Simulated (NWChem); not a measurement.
## Excited-state calculation, with input and output: SiF₂ (part 1 of 4)

- system: SiF₂, SMILES F[Si]F
- method: TDA (revPBE)/6-31+G*, RKS, dispersion D3(BJ) (NWChem 7.3.0)

The geometry comes from this level: PBE0-D4/def2-TZVP.

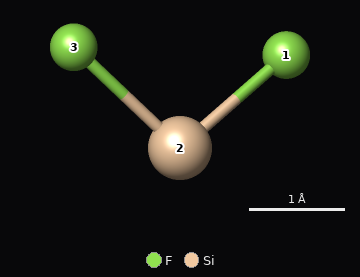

Figure 1. The structure as given in the input (ball-and-stick view, seen at a tilt; atoms are numbered from 1 in the order of the input). Bond lengths as drawn: F–Si 1.60 Å.

**Results in brief**

```csv
quantity,value
outcome,converged
total energy,−489.132576 hartree
dispersion energy,−0.002706 hartree
basis functions,61
HOMO,−7.18 eV
LUMO,−3.07 eV
dipole moment,1.10 D
lowest excitation,5.59 eV
hardware,"1 thread of AMD EPYC (Zen 3), 24 GiB of memory available, shared host"
wall time,9.6 s
peak memory,0.11 GiB
```

**Notes**

Settings chosen away from the usual ones: max_iter set to 100.

**Input file**
```
START sp
TITLE "F2Si"
memory stack 880 mb heap 220 mb global 1100 mb
charge 0
GEOMETRY units angstrom noautosym nocenter noautoz
  F        0.166300       1.246800       0.229400
  Si      -0.594900      -0.046400      -0.330100
  F        0.428600      -1.200400       0.100700
END
BASIS cartesian
  F library 6-31+G*
  Si library 6-31+G*
END
DFT
  xc revpbe cpbe96
  mult 1
  disp vdw 4
  grid fine
  convergence energy 1e-06
  maxiter 100
  mulliken
END
TDDFT
  cis
  nroots 2
  notriplet
  cdspectrum
END
TASK tddft energy
```

Run as:
```bash
nwchem sp.nw > sp.out
```

**Log**
```
Northwest Computational Chemistry Package (NWChem) 7.3.0
             --------------------------------------------------------

           Job information
           ---------------

    nwchem branch   = 7.3.0
    use scalapack   = T
    input           = sp.nw
    prefix          = sp.
    data base       = ./sp.db
    status          = startup
    nproc           =        1

           Memory information
           ------------------

    heap     =     28835840 doubles =      220.0 Mbytes
    stack    =    115343357 doubles =      880.0 Mbytes
    global   =    144179200 doubles =     1100.0 Mbytes (distinct from heap & stack)
    total    =    288358397 doubles =     2200.0 Mbytes
    verify   = yes
    hardfail = no

           Directory information
           ---------------------

  0 permanent = .
  0 scratch   = .

                                NWChem Input Module
                                -------------------

                                       F2Si
                                       ----

 Scaling coordinates for geometry "geometry" by  1.889725989
 (inverse scale =  0.529177249)

                             Geometry "geometry" -> ""
                             -------------------------

 Output coordinates in angstroms (scale by  1.889725989 to convert to a.u.)

  No.       Tag          Charge          X              Y              Z
 ---- ---------------- ---------- -------------- -------------- --------------
    1 F                    9.0000     0.16630000     1.24680000     0.22940000
    2 Si                  14.0000    -0.59490000    -0.04640000    -0.33010000
    3 F                    9.0000     0.42860000    -1.20040000     0.10070000

      Atomic Mass
      -----------

      F                 18.998400
      Si                27.976930

 Effective nuclear repulsion energy (a.u.)     100.6584208962

            Nuclear Dipole moment (a.u.)
            ----------------------------
        X                 Y               Z
 ---------------- ---------------- ----------------
    -5.6209899530    -0.4384164294    -3.1189927442

            XYZ format geometry
            -------------------
     3
 geometry
 F                     0.16630000     1.24680000     0.22940000
 Si                   -0.59490000    -0.04640000    -0.33010000
 F                     0.42860000    -1.20040000     0.10070000

 ==============================================================================
                                internuclear distances
 ------------------------------------------------------------------------------
       center one      |      center two      | atomic units |  angstroms
 ------------------------------------------------------------------------------
    2 Si               |   1 F                |     3.02641  |     1.60151
    3 F                |   2 Si               |     3.02643  |     1.60152
 ------------------------------------------------------------------------------
                         number of included internuclear distances:          2
 ==============================================================================

 ==============================================================================
                                 internuclear angles
 ------------------------------------------------------------------------------
        center 1       |       center 2       |       center 3       |  degrees
 ------------------------------------------------------------------------------
    1 F                |   2 Si               |   3 F                |   100.61
 ------------------------------------------------------------------------------
                            number of included internuclear angles:          1
 ==============================================================================

                      Basis "ao basis" -> "" (cartesian)
                      -----
  [basis functions not shown]

 Summary of "ao basis" -> "" (cartesian)
 ------------------------------------------------------------------------------
       Tag                 Description            Shells   Functions and Types
 ---------------- ------------------------------  ------  ---------------------
 F                          6-31+G*                  8       19   4s3p1d
 Si                         6-31+G*                 10       23   5s4p1d

  pbe96 is a nonlocal functional; adding pw91lda local functional.

                                 NWChem DFT Module
                                 -----------------

                                       F2Si

 Summary of "ao basis" -> "ao basis" (cartesian)
 ------------------------------------------------------------------------------
       Tag                 Description            Shells   Functions and Types
 ---------------- ------------------------------  ------  ---------------------
 F                          6-31+G*                  8       19   4s3p1d
 Si                         6-31+G*                 10       23   5s4p1d

  Caching 1-el integrals

            General Information
            -------------------
          SCF calculation type: DFT
          Wavefunction type:  closed shell.
          No. of atoms     :     3
          No. of electrons :    32
           Alpha electrons :    16
            Beta electrons :    16
          Charge           :     0
          Spin multiplicity:     1
          Use of symmetry is: off; symmetry adaption is: off
          Maximum number of iterations: 100
          AO basis - number of functions:    61
                     number of shells:    26
          Convergence on energy requested:  1.00D-06
          Convergence on density requested:  1.00D-05
          Convergence on gradient requested:  5.00D-04

              XC Information
              --------------
                        RevPBE Exchange Functional  1.000
            Perdew 1991 LDA Correlation Functional  1.000 local
           PerdewBurkeErnz. Correlation Functional  1.000 non-local

             Grid Information
             ----------------
          Grid used for XC integration:  fine
          Radial quadrature: Mura-Knowles
          Angular quadrature: Lebedev.
          Tag              B.-S. Rad. Rad. Pts. Rad. Cut. Ang. Pts.
          ---              ---------- --------- --------- ---------
          F                   0.50       70          10.0       590
          Si                  1.10      123          10.0       770
          Grid pruning is: on
          Number of quadrature shells:   263
          Spatial weights used:  Erf1

          Convergence Information
          -----------------------
          Convergence aids based upon iterative change in
          total energy or number of iterations.
          Levelshifting, if invoked, occurs when the
          HOMO/LUMO gap drops below (HL_TOL):  1.00D-02
          DIIS, if invoked, will attempt to extrapolate
          using up to (NFOCK): 10 stored Fock matrices.

                    Damping( 0%)  Levelshifting(0.5)       DIIS
                  --------------- ------------------- ---------------
          dE  on:    start            ASAP                start
          dE off:    2 iters        100 iters           100 iters

      Screening Tolerance Information
      -------------------------------
          Density screening/tol_rho:  1.00D-10
          AO Gaussian exp screening on grid/accAOfunc:  14
          CD Gaussian exp screening on grid/accCDfunc:  20
          XC Gaussian exp screening on grid/accXCfunc:  20
          Schwarz screening/accCoul:  1.00D-08

      Dispersion Parameters
      ---------------------

           DFT-D3BJ Model
          s6 scale factor  :        1.000000000000
          s8 scale factor  :        2.355000000000
          a1 parameter     :        0.523800000000
          a2 parameter     :        3.501600000000
              vdW contrib  :       -0.002706065269

      Superposition of Atomic Density Guess
      -------------------------------------

 Sum of atomic energies:        -487.57428977

      Non-variational initial energy
      ------------------------------

 Total energy =    -487.819827
 1-e energy   =    -878.805954
 2-e energy   =     290.327706
 HOMO         =      -0.314659
 LUMO         =      -0.032141

   Time after variat. SCF:      0.2

     ---------------------------------------------
      Total Density - Mulliken Population Analysis
     ---------------------------------------------

    Atom       Charge   Shell Charges
 -----------   ------   -------------------------------------------------------
    1 F    9     9.52   2.00  1.01  3.49  0.81  2.10 -0.07  0.06  0.12
    2 Si  14    12.96   2.00  2.00  5.97  1.11  0.64  0.97  0.10  0.03  0.01  0.14
    3 F    9     9.52   2.00  1.01  3.49  0.81  2.10 -0.07  0.06  0.12
   Time prior to 1st pass:      0.2

 Grid_pts file          = ./sp.gridpts.0
 Record size in doubles =  12289        No. of grid_pts per rec  =   3070
 Max. records in memory =     74        Max. recs in file   = *********

           Memory utilization after 1st SCF pass:
           Heap Space remaining (MW):        0.00                  12
          Stack Space remaining (MW):      115.34           115342892

   convergence    iter        energy       DeltaE   RMS-Dens  Diis-err    time
 ---------------- ----- ----------------- --------- --------- ---------  ------
 d= 0,ls=0.0,diis     1   -489.0381807846 -5.90D+02  2.80D-02  8.48D-01     0.7
 d= 0,ls=0.0,diis     2   -488.6662406398  3.72D-01  1.77D-02  5.18D+00     1.1
 d= 0,ls=0.0,diis     3   -489.1319112254 -4.66D-01  1.89D-03  6.39D-03     1.5
 d= 0,ls=0.0,diis     4   -489.1324346946 -5.23D-04  7.46D-04  1.18D-03     2.0
 d= 0,ls=0.0,diis     5   -489.1325756456 -1.41D-04  7.07D-05  5.43D-06     2.4
 d= 0,ls=0.0,diis     6   -489.1325761404 -4.95D-07  3.59D-06  1.88D-08     2.8

         Total DFT energy =     -489.132576140354
      One electron energy =     -879.769092217657
           Coulomb energy =      331.659719094712
    Exchange-Corr. energy =      -41.678917848300
 Nuclear repulsion energy =      100.658420896160

    Dispersion correction =       -0.002706065269

 Numeric. integr. density =       32.000000396075

     Total iterative time =      2.5s

                       DFT Final Molecular Orbital Analysis
                       ------------------------------------

 Vector    1  Occ=2.000000D+00  E=-6.553004D+01
              MO Center= -5.9D-01, -4.6D-02, -3.3D-01, r^2= 4.7D-03
   Bfn.  Coefficient  Atom+Function         Bfn.  Coefficient  Atom+Function
  ----- ------------  ---------------      ----- ------------  ---------------
    20      0.996589  2 Si s                 25     -0.029934  2 Si s

 Vector    2  Occ=2.000000D+00  E=-2.431487D+01
              MO Center=  4.3D-01, -1.2D+00,  1.0D-01, r^2= 1.3D-02
   Bfn.  Coefficient  Atom+Function         Bfn.  Coefficient  Atom+Function
  ----- ------------  ---------------      ----- ------------  ---------------
    43      0.992778  3 F  s

 Vector    3  Occ=2.000000D+00  E=-2.431482D+01
              MO Center=  1.7D-01,  1.2D+00,  2.3D-01, r^2= 1.3D-02
   Bfn.  Coefficient  Atom+Function         Bfn.  Coefficient  Atom+Function
  ----- ------------  ---------------      ----- ------------  ---------------
     1      0.992777  1 F  s

 Vector    4  Occ=2.000000D+00  E=-5.142656D+00
              MO Center= -5.9D-01, -4.6D-02, -3.3D-01, r^2= 1.1D-01
   Bfn.  Coefficient  Atom+Function         Bfn.  Coefficient  Atom+Function
  ----- ------------  ---------------      ----- ------------  ---------------
    21      1.023784  2 Si s                 20     -0.267751  2 Si s
    25      0.081031  2 Si s                 29     -0.029664  2 Si s

 Vector    5  Occ=2.000000D+00  E=-3.551762D+00
              MO Center= -5.9D-01, -4.6D-02, -3.3D-01, r^2= 1.0D-01
   Bfn.  Coefficient  Atom+Function         Bfn.  Coefficient  Atom+Function
  ----- ------------  ---------------      ----- ------------  ---------------
    24      0.865830  2 Si pz                22     -0.472929  2 Si px
    23     -0.096225  2 Si py                28      0.029253  2 Si pz

 Vector    6  Occ=2.000000D+00  E=-3.549416D+00
              MO Center= -5.9D-01, -4.6D-02, -3.3D-01, r^2= 1.0D-01
   Bfn.  Coefficient  Atom+Function         Bfn.  Coefficient  Atom+Function
  ----- ------------  ---------------      ----- ------------  ---------------
    23      0.983593  2 Si py                22     -0.105420  2 Si px
    24      0.051731  2 Si pz                27      0.035684  2 Si py

 Vector    7  Occ=2.000000D+00  E=-3.544922D+00
              MO Center= -6.0D-01, -4.7D-02, -3.3D-01, r^2= 1.0D-01
   Bfn.  Coefficient  Atom+Function         Bfn.  Coefficient  Atom+Function
  ----- ------------  ---------------      ----- ------------  ---------------
    22      0.864419  2 Si px                24      0.479652  2 Si pz
    23      0.067421  2 Si py                26      0.029734  2 Si px

 Vector    8  Occ=2.000000D+00  E=-1.123064D+00
              MO Center=  2.3D-01,  1.7D-02,  1.3D-01, r^2= 1.6D+00
   Bfn.  Coefficient  Atom+Function         Bfn.  Coefficient  Atom+Function
  ----- ------------  ---------------      ----- ------------  ---------------
     2      0.357595  1 F  s                 44      0.357926  3 F  s
     6      0.333575  1 F  s                 48      0.333880  3 F  s
     1     -0.159407  1 F  s                 43     -0.159552  3 F  s
    25      0.140673  2 Si s                 21     -0.082930  2 Si s
    29      0.070537  2 Si s                 26      0.052534  2 Si px

 Vector    9  Occ=2.000000D+00  E=-1.101976D+00
              MO Center=  2.4D-01,  1.9D-02,  1.3D-01, r^2= 1.7D+00
   Bfn.  Coefficient  Atom+Function         Bfn.  Coefficient  Atom+Function
  ----- ------------  ---------------      ----- ------------  ---------------
     2      0.371914  1 F  s                 44     -0.371602  3 F  s
     6      0.343229  1 F  s                 48     -0.342938  3 F  s
     1     -0.164420  1 F  s                 43      0.164281  3 F  s
    27      0.085318  2 Si py                23     -0.064148  2 Si py
    38      0.057412  2 Si dxy                4     -0.039793  1 F  py

 Vector   10  Occ=2.000000D+00  E=-5.117056D-01
              MO Center=  1.5D-01,  1.1D-02,  8.1D-02, r^2= 2.0D+00
   Bfn.  Coefficient  Atom+Function         Bfn.  Coefficient  Atom+Function
  ----- ------------  ---------------      ----- ------------  ---------------
    25      0.471022  2 Si s                  4     -0.310866  1 F  py
    46      0.282588  3 F  py                45     -0.213618  3 F  px
    21     -0.207541  2 Si s                  8     -0.173475  1 F  py
    29      0.168489  2 Si s                  6     -0.157738  1 F  s
    48     -0.157759  3 F  s                 50      0.157688  3 F  py

 Vector   11  Occ=2.000000D+00  E=-4.468078D-01
              MO Center=  2.7D-01,  2.1D-02,  1.5D-01, r^2= 2.1D+00
   Bfn.  Coefficient  Atom+Function         Bfn.  Coefficient  Atom+Function
  ----- ------------  ---------------      ----- ------------  ---------------
    45      0.332725  3 F  px                 4     -0.288426  1 F  py
    27      0.286200  2 Si py                 3     -0.275991  1 F  px
    46     -0.240851  3 F  py                49      0.185279  3 F  px
     5     -0.182805  1 F  pz                 8     -0.155718  1 F  py
     7     -0.154742  1 F  px                47      0.154972  3 F  pz
```
